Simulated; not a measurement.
## Run report: C, single-point calculation

The run: single-point calculation of C (slab, 2 atoms in the cell). Method and program: DFT LDA, scalar-relativistic, plane waves, PAW, no spin polarisation.

Figures and captions count atoms from 1; the log counts them from 0 in places.

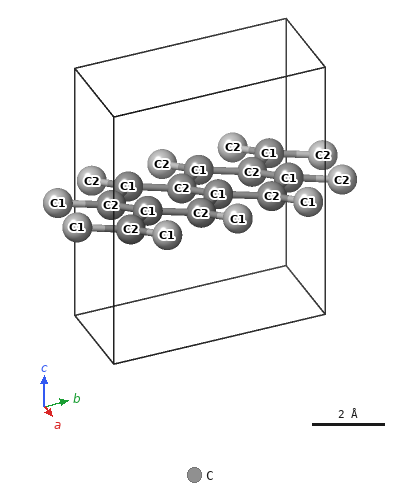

*The structure as given in the input (ball-and-stick view of the 2 × 3 repeat of the cell, with the vacuum cut short, seen slightly off an axis; neighbours outside the cell are drawn fainter; atoms are numbered from 1 in the order of the input).*

Near neighbours in the crystal (not all of them lie inside the picture): C has 3 C at 1.53 Å.

## Input
```yaml
crystal:
  lattice:
    - [2.64, 0.0, 0.0]
    - [-1.32, 2.286307066, 0.0]
    - [0.0, 0.0, 28.0]
  atoms:
    - { symbol: C, position: [0.3333333333, 0.6666666667, 0.5025535714] }
    - { symbol: C, position: [0.6666666667, 0.3333333333, 0.4974464286] }
  periodic: [true, true, false]
basis:
  ecutwfc: 420
kpoints:
  mp_grid: { grid: [21, 21, 1] }
hamiltonian:
  xc: lda
scf:
  occupations: { method: gaussian, width: 0.1 }
output:
  forces: true
  stress: true
  eigenvalues: true
  write_density: true
  write_potential: true
  elf: true
  volumetric_format: npy
```

Run on 1 thread of Intel Xeon @ 2.50GHz (Skylake/Cascade Lake), 144 GiB of memory available, shared host.

Launch command:
```bash
dft run input.yaml --threads 1 --pin off --max-ram 3072MiB --backend cpu --events-out ev --progress --plain --runs-dir out
```

## Output
```
Engine: dft, x86_64-unknown-linux-gnu
Pseudopotentials: kind: paw
Pseudopotential: C, paw, valence charge 4, recommended cutoff 420 eV (normal), C.paw
Functional definition: SPW92
  exchange = slater_x
  correlation = pw_c
Crystal: 2 atoms, lattice volume = 169.004 Å³
Basis set: ecut = 420 eV, 3363 PW (Γ)
Bands: 8, of which v1, the nominal top of the filled ones, is band 4 counted from 1 (3 counted from 0)
Symmetry: 12 space group operations
Space group: P-3m1 (ITA 164), of the structure as read, at distance tolerance 5.5e-5 Å
k-points: 48 of 441
Non-local potential: C, projectors of the file, l = 0: 2, l = 1: 2, l = 2: 1
PAW form: soft (Blöchl's): semilocal exchange-correlation on the pseudo side does not see the compensation charge
PAW frozen core: C, regenerated for the run's functional, and the local potential with it (the file was generated under x = pbe(κ = 0.804, μ = 0.2195149727645171), c = pbe(β = 0.06672455060314922))
PAW one-centre angular grid: C, 110 points (default); XC on 64 Gauss nodes
Initial density: superposition of atomic densities (neutral atoms: chi_scale 0, normalization atom), corrected by the library's trained network
Initial wavefunctions: pseudopotential atomic-orbital guess
Functional: x = slater, c = lda
SCF iter   1: F=—  HF=-485.009406 eV  |F-HF|=—  |Δ(HF+E_count)|=         —  Δρ=1.97e-3  dr2=2.36e-3  ethr=1.77e-3  ⟨swp⟩=7.8  Hψ=3707  notcnv=0
preconditioner: auto → LDOS  [metal: Δε(μ)=0.000 eV  Ē_g=14.931 eV  σ=0.100 eV  W_gap=0.00  n_scr=14 (ndim 8)  ℏωp=8.1 eV  f_vac=0.836  D(μ)=0.10/eV (n_scr^D=2)  β→1.0]
SCF iter   2: F=—  HF=-485.009497 eV  |F-HF|=—  |Δ(HF+E_count)|=   9.14e-5  Δρ=1.69e-4  dr2=3.61e-5  ethr=2.96e-5  ⟨swp⟩=2.7  Hψ=1202  notcnv=0
SCF iter   3: F=—  HF=-485.009486 eV  |F-HF|=—  |Δ(HF+E_count)|=   1.14e-5  Δρ=3.32e-5  dr2=1.71e-6  ethr=4.51e-7  ⟨swp⟩=3.2  Hψ=701  notcnv=0
iter 4 did not close the SCF: its close was put off for the readings that it lacked (scf_convergence_deferred on its scf_iter line)
SCF iter   4: F=-485.009486 eV  HF=-485.009486 eV  |F-HF|=1.19e-10  |Δ(HF+E_count)|=   8.74e-8  Δρ=4.29e-6  dr2=2.05e-8  ethr=2.14e-8  ⟨swp⟩=2.6  Hψ=643  notcnv=0
iter 5 did not close the SCF: its close was put off for the readings that it lacked (scf_convergence_deferred on its scf_iter line)
SCF iter   5: F=-485.009486 eV  HF=-485.009486 eV  |F-HF|=3.20e-10  |Δ(HF+E_count)|=  1.55e-10  Δρ=5.39e-7  dr2=3.20e-10  ethr=2.56e-10  ⟨swp⟩=3.3  Hψ=704  notcnv=0
SCF iter   6: F=-485.009486 eV  HF=-485.009486 eV  |F-HF|=1.10e-11  |Δ(HF+E_count)|=  3.51e-10  Δρ=6.33e-8  dr2=3.52e-12  ethr=4.00e-12  ⟨swp⟩=11.6  Hψ=3430  notcnv=0
SCF 1 converged in 6 iterations: F = -485.009486 eV  dr2 = 3.52e-12
  greatest PAW one-centre occupation: 0.628 electrons in one spin orbital (limit 2), on the C atom at site 1 (counted from 0), in its partial waves of l = 0
```

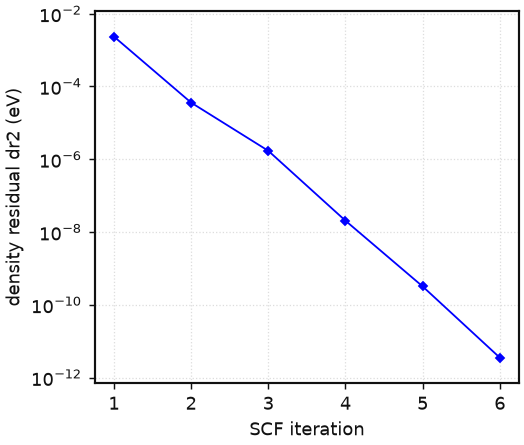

*Convergence of the self-consistent field: density residual dr2 against the SCF iteration.*

The residual falls at every step.

```
WARN: The output density's exchange-correlation potential varies sharply where the density is thin. Do not read a vacuum level from v_tot or v_xc, or from such a field of the output density. On a cell that repeats whose density bears no net charge and no dipole along the vacuum's axis use v_es (v_loc + v_h of the components); under efield.dipole_correction with no amplitude use v_es + v_field, which holds any external_charges[].barrier, or the levels of the report's work_function block, which leave it out; under a non-zero efield.amplitude the vacuum is tilted and has no level; on a cell that repeats and bears such a dipole with no correction it is tilted too, and efield.dipole_correction with no amplitude gives each side of its ramp a level where efield: is served; in a cell that repeats whose density bears a net charge (total_charge, or a fill off its count) it is curved and has none; of a slab under crystal.periodic whose density bears no net charge use v_es, which has a level on each side, short of where the two are joined; of another it falls or rises all the way out and has none; of a slab beside external_charges read slab_vacuum_level instead, which it has where they leave it neutral. The grid or the basis barely resolves most such structure, and the values can differ between equally converged runs; as a rule a tighter scf.convergence.dr2_threshold does not remove it. Where the density itself ripples (under the LDA too) a higher basis.ecutwfc lessens it. The files hold the spikes' plane waves up to the density's cutoff. Files: v_tot_of_output_density and the like, and their columns of v_z.tsv (output.write_potential); v_xc_of_output_density and the like, and their columns of v_comp_z.tsv (output.write_potential_components). Measured: with its Gaussian average of σ = 0.25 Å subtracted twice, the exchange-correlation potential is over 0.1 eV at 76 of the grid points where the equally averaged density (valence and model cores) is under 1e-3 e/Å³, and 0.269 eV at the most among them, at an averaged density of 4.8e-5 e/Å³. The input density's (outcome.potential() and, of a run that writes arrays, v_tot and v_xc) is over 0.1 eV, so measured, at 76 points of its own thin density, 0.269 eV at the most. See output.write_potential in the manual, Limitations
SCF converged after 6 iterations
Free energy (F): -485.009486 eV
Harris-Foulkes:  -485.009486 eV  (|F-HF|=1.10e-11)
Internal energy: -485.008974 eV  (E = F + TS)
E sigma→0 (E₀):  -485.009230 eV
Entropy (-TS):   -0.000512 eV (-0.256 meV/atom)
Fermi energy:    -5.131182 eV
--- Per-component energies (eV) ---
  E_band       = -106.602455
  E_kinetic    = 169.855099
  E_local      = -6371.940393  (includes V_loc(G=0)·N_el)
  E_nonlocal   = 54.142404
  E_hartree    = 3084.417131
  E_xc         = -91.583027
  E_vxc        = -113.676255  (∫ρ·V_xc dr)
  E_paw        = -182.472199  (= ΣΔE_a)
  E_vpaw       = -13.817519  (= ΣTr[D̂ρ^β])
  E_aug_tail   = 0.000016  (compensation charges beyond the density's cutoff)
  E_ewald      = 2852.446330
  E_core_change = 0.125665  (= ΣΔE_core)
  E_smearing   = -0.000512  (= −TS)
  E_closure    = 0.000000  (closes the sum)
  Σ components = -485.009486   (vs F -485.009486, Δ=0.00e0)
--- Forces (eV/Å), atoms counted from 1 ---
  atom   1  C     -0.00000000    -0.00000000    -2.41112665
  atom   2  C      0.00000000     0.00000000     2.41112665
  max |Σ_I F_I| component: 4.44e-16 eV/Å
--- 2D stress c σ (N/m, compression-positive) ---
      -23.422548      -0.000000      -0.000000
       -0.000000     -23.422548      -0.000000
        0.000000       0.000000       0.000000
  P = ½ c Tr σ = -23.4225 N/m
--- Band table (eV; the first three rows and the last of 48) ---
  k-point 0: bands = ["-22.7654", "-11.4094", "-7.9966", "-7.9966", "-1.2369 (-1.2369°)", "-0.2265 (-0.2328°)", "0.2231", "0.4147"]
  k-point 1: bands = ["-22.7183", "-11.3557", "-8.2020", "-8.0898", "-1.1778 (-1.1778°)", "-0.1625 (-0.1687°)", "0.2874", "0.4793"]
  k-point 2: bands = ["-22.5770", "-11.1951", "-8.7726", "-8.3463", "-1.0025 (-1.0025°)", "0.0293 (0.0233°)", "0.4799", "0.6730"]
  k-point 47: bands = ["-16.8019", "-16.8019", "-14.1426", "-5.1312", "-5.1312", "4.8016", "6.1243", "6.1243"]
  ° read free of the cell's end (the report's vacuum.weakly_bound_levels)
```

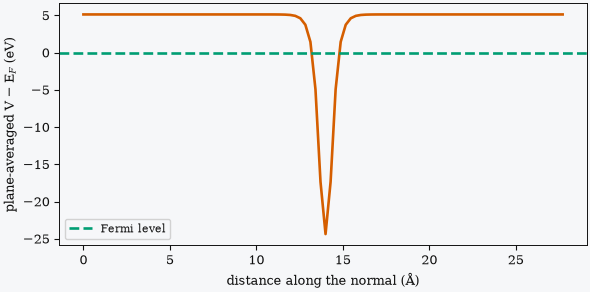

*Plane average of the electrostatic potential energy of an electron across the cell, from the Fermi level.*

The vacuum level lies 5.13 eV above the Fermi level.

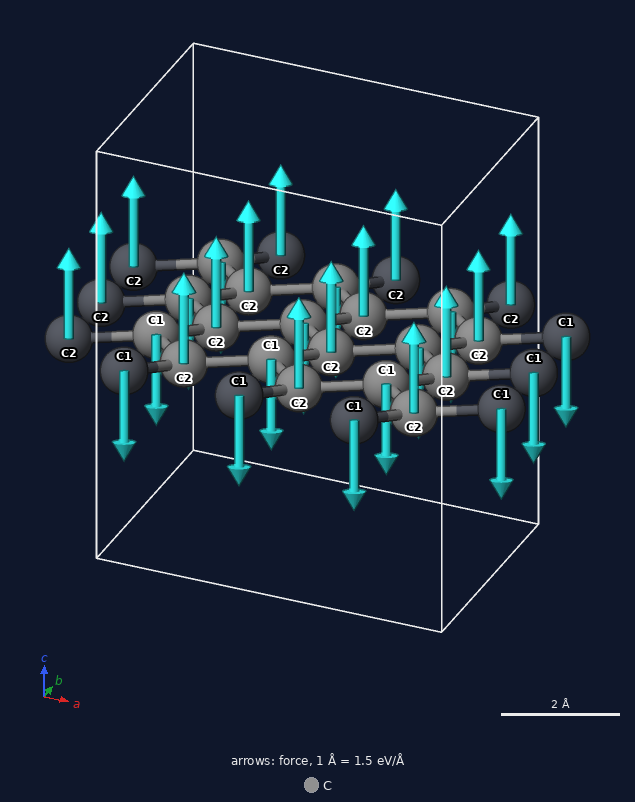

*Forces on the atoms as teal arrows (ball-and-stick view of the 3 × 3 repeat of the cell, with the vacuum cut short, seen slightly off an axis; neighbours outside the cell are drawn fainter; atoms are numbered from 1 in the order of the input).*

The largest act on C1, C2 (2.41 eV/Å). The geometry is not a stationary point of this energy.

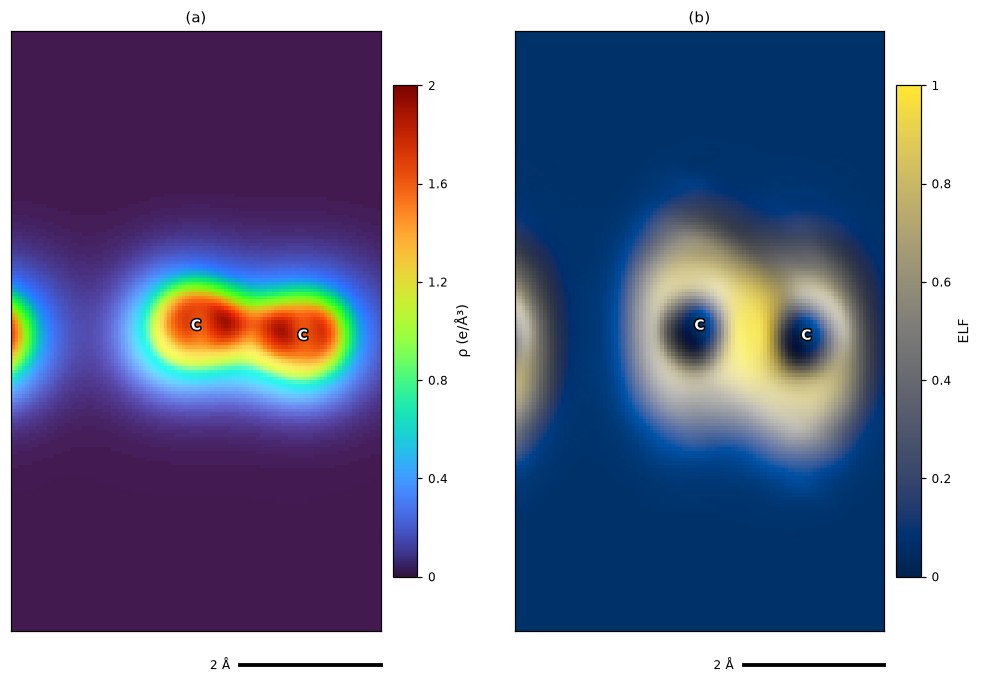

*(a) valence electron density; (b) electron localisation function on the (110) plane of the calculation cell, a cut from vacuum to vacuum.*

Atoms in the plane: C. C–C (1.53 Å): ρ is about 1.6 e/Å³ halfway; the ELF peaks at about 0.95 between the atoms, which marks localised, shared-pair bonding. The density dies away to nearly zero in the vacuum. In a PAW calculation such maps are meaningful between the atoms, not at the nuclei.

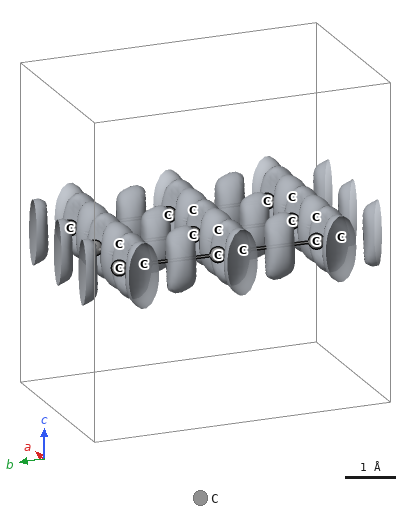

*Isosurface of the ELF at 0.8 (grey), seen at an oblique angle. Only the valence region is drawn (cores and ρ < 0.01 e/Å³ removed). Sticks mark near contacts.*

The ELF exceeds this value in three regions between bonded C–C atoms (shared pairs), counted in one cell of 2 atoms. Counts are for one cell; the picture repeats the cell along the surface. Profiles from the grid: C–C (1.53 Å): the ELF peaks at about 0.95 between the atoms, which marks a shared electron pair.

## Summary

- outcome: converged
- electrons treated: 8
- free energy: −485.0095 eV
- work function, top face: 5.13 eV
- work function, bottom face: 5.13 eV
- Fermi energy: −5.131 eV
- gap on the k-point mesh: none (metallic)
- work function (upper face): 5.13 eV
- largest force (length of the vector): 2.411 eV/Å
- wall time: 7.2 s
- peak memory: 0.51 GiB

## Notes

The program warns: the exchange-correlation potential is rough where the density is thin.
